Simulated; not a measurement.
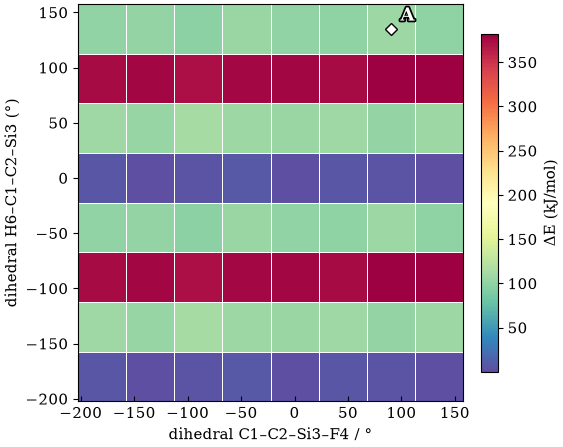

C₂H₄F₂Si, SMILES C=C[SiH](F)F. 
- The first coordinate is: dihedral C1–C2–Si3–F4; the second: dihedral H6–C1–C2–Si3.
- Nothing is relaxed (all other coordinates rigid).
- The scan uses an 8 × 8 grid.
- Points are written as (first, second).
- All energies are given in kJ/mol relative to the relaxed molecule at the same level.
- Energies and slopes of some neighbouring points disagree (a jump in structure or state, or too coarse a mesh). The dihedral twists a double bond; near 90° a spin-restricted reference is unreliable.
- Computed with an electronic-structure code, RKS r2SCAN0-D4/def2-TZVP.

In the figure: one coloured cell a grid point, the point A.

Is A at rest? If not, where is it pushed?

A, at (90°, 135°), is not a stationary point. The computed force is nearly zero along dihedral C1–C2–Si3–F4 and 4.5 kJ/mol for each degree towards larger values of dihedral H6–C1–C2–Si3.

Run time: the run behind this (9 atoms in its input) took 11 min on one thread of Intel Xeon at 2.6 GHz (Ice Lake). The host was shared, so the time is rough. The program was a development build.
